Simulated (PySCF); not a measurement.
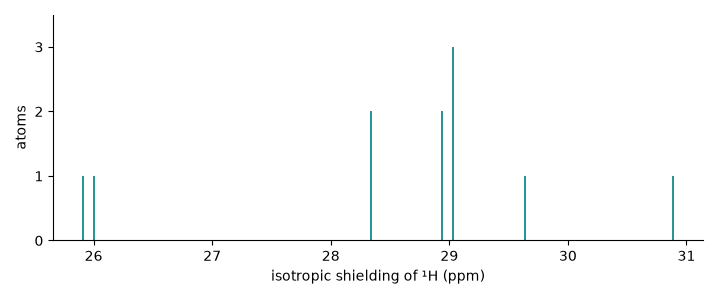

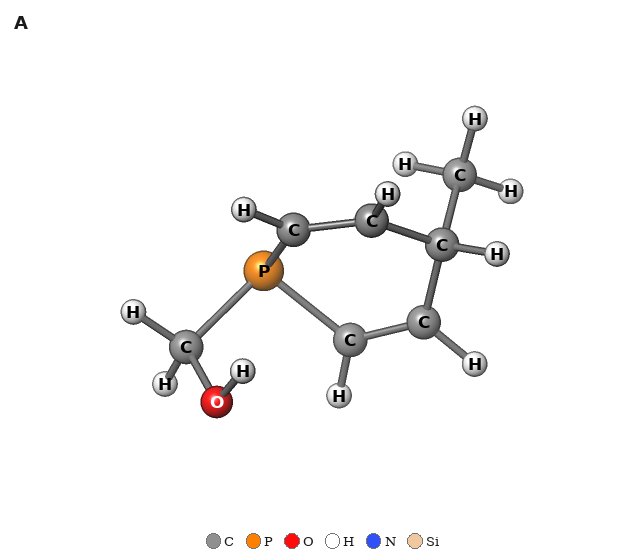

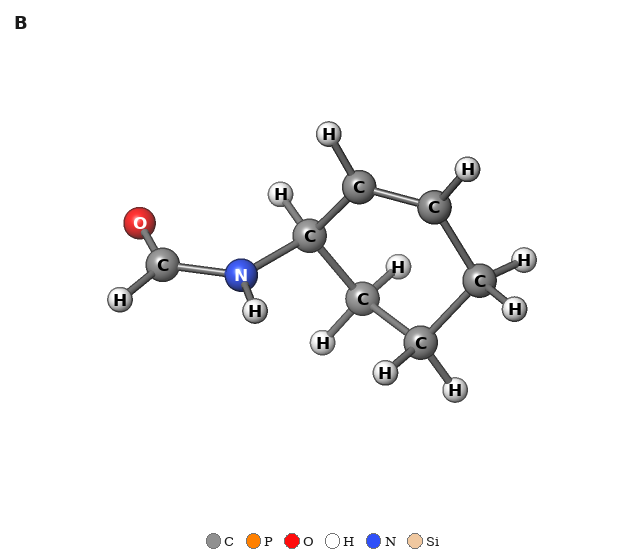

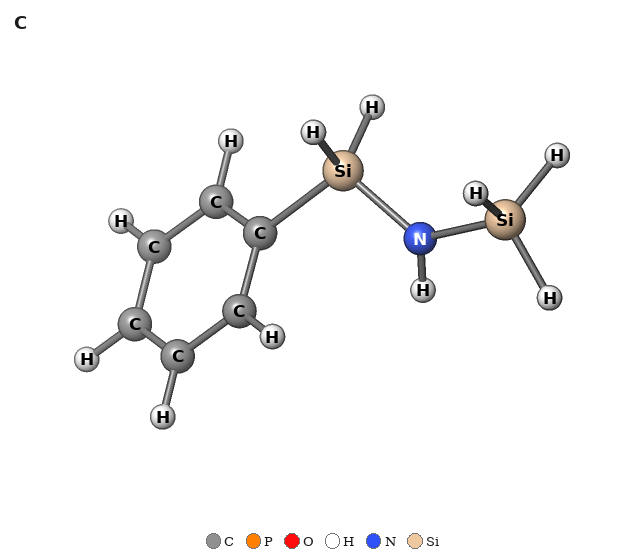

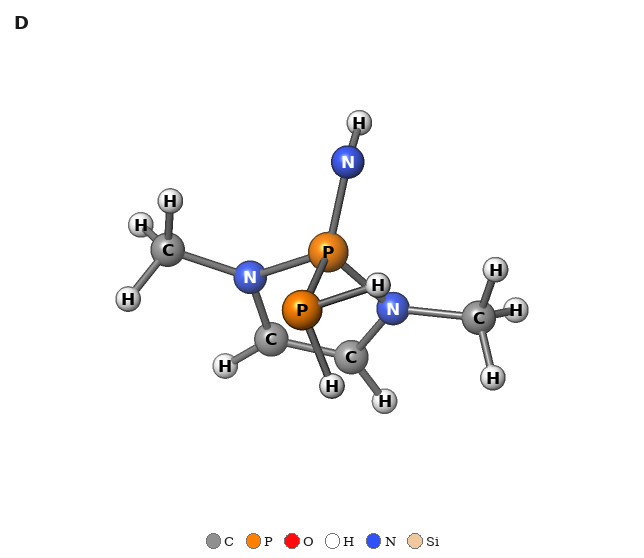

The sticks are computed shieldings of one of the molecules, for one fixed geometry (GFN2-xTB) with near-equal lines merged to their mean. Low shielding means a high chemical shift. Method: GIAO PBE0/pcSseg-1 NMR shielding, non-relativistic, gas phase (PySCF 2.14.0).

Question: Which molecule gives this pattern?

Answer: D, `CN1C=CN(C)P1(=N)P`. Its 11 H atoms give lines at 25.91, 26.00, 28.34 (2 atoms), 28.94 (2 atoms), 29.03 (3 atoms), 29.64, 30.89 ppm.

The geometry is semi-empirical. Around P, Si such bond lengths and angles can be off by a tenth of an ångström or more and by several degrees, and values that hang on the shape move with them.

Time and hardware: 4 timed runs behind this (PBE0/pcSseg-1 NMR shielding; inputs of 20 atoms) took 30 to 57 s of wall time each, on one thread of Arm Neoverse V2 (where recorded). Some hosts were shared with other jobs.
